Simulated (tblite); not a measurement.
# Run report: C2H7F3NSi2, frequency calculation

System: C2H7F3NSi2, multiplicity 2.
Method: GFN2-xTB harmonic vibrations, gas phase (tblite 0.8.0).

It belongs to a series of runs on one base structure; here: H removed from Si.

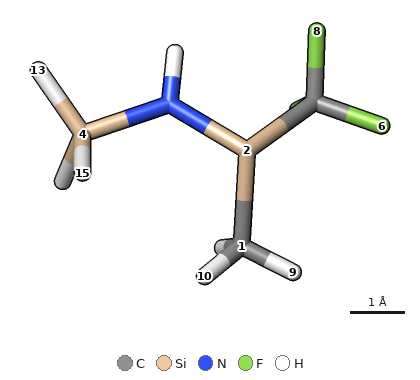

Figure 1. The structure (stick view, seen at a tilt; atoms are numbered from 1 in the order of the input). Bond lengths as drawn: C–F 1.35 Å, C–H 1.08 to 1.09 Å, C–Si 1.90 to 1.97 Å, H–N 1.01 Å, H–Si 1.46 Å and N–Si 1.72 to 1.75 Å.

**Input**
```
{"job": {"kind": "ir", "xc": "GFN2-xTB", "basis": "xTB"}, "charge": 0, "multiplicity": 2}
C     -0.832996     1.682880     0.118902
Si    -0.620076    -0.106719     0.712926
N      0.886220    -0.787985     0.226137
Si     2.453993    -0.021719     0.233539
C     -1.912747    -1.194512    -0.290589
F     -3.192587    -0.911132     0.020153
F     -1.810478    -1.022942    -1.629486
F     -1.756297    -2.518495    -0.078544
H     -1.841007     2.046020     0.298249
H     -0.139578     2.344883     0.626642
H     -0.635497     1.743898    -0.950480
H      0.874754    -1.764133    -0.027540
H      3.430405    -1.102480     0.139467
H      2.551503     0.891980    -0.907383
H      2.539976     0.728446     1.486095
```

The first line tells a small driver script what to run in tblite; the rest is the geometry in Å.

Run as:
```bash
OMP_NUM_THREADS=1 python <driver script> task.json out
```

**Log**
```
mode    cm-1     km/mol
  1      24.2      0.06
  2      42.1      0.27
  3      60.9      2.50
  4      78.1      3.12
  5     105.3      0.26
  6     109.8      0.47
  7     148.8      1.81
  8     198.3      0.78
  9     234.2      3.27
 10     264.5      6.74
 11     320.6     68.33
 12     385.4     74.60
 13     457.6      2.29
 14     458.9      5.41
 15     568.3     43.30
 16     579.5     47.64
 17     641.4      5.08
 18     693.8     23.20
 19     747.7    195.69
 20     766.2     82.47
 21     789.6    204.25
 22     809.9    470.32
 23     818.7     30.33
 24     830.6     60.56
 25     975.8    142.54
 26     999.6    258.95
 27    1031.2    344.69
 28    1111.8    149.93
 29    1182.6    208.55
 30    1349.1      8.13
 31    1454.0      4.07
 32    1465.6      3.60
 33    2238.7    348.76
 34    2264.9    190.77
 35    2289.8    296.50
 36    2997.6      8.13
 37    3043.6      5.54
 38    3058.2     15.61
 39    3451.7      6.63
```

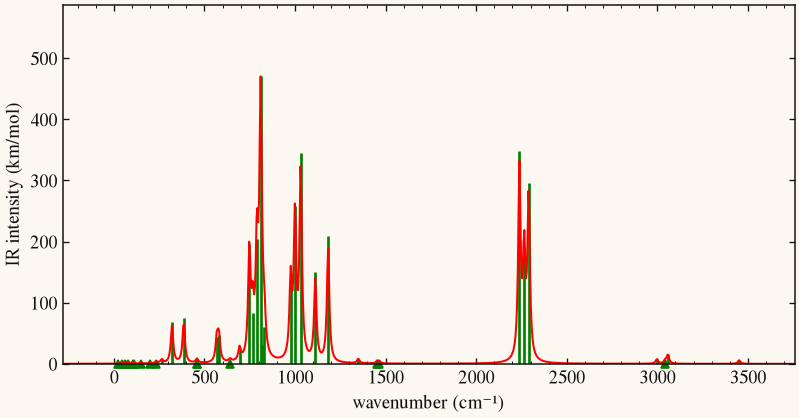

Figure 2. Harmonic infrared spectrum, unscaled: sticks (degenerate modes added up, dark ones marked on the axis) with a Lorentzian envelope of 16 cm⁻¹ full width, scaled to the tallest stick. 39 modes from 24 to 3452 cm⁻¹, none imaginary. The strongest line is at 810 cm⁻¹ (470 km/mol).

**Key numbers**

```csv
quantity,value
outcome,converged
total energy,−773.3304 eV
zero-point energy,55.8230 kcal/mol
hardware,"1 CPU thread, shared host"
wall time,0.89 s
peak memory,0.18 GiB
```

Hardware: one thread of Arm Neoverse N1. The machine was shared with other jobs.
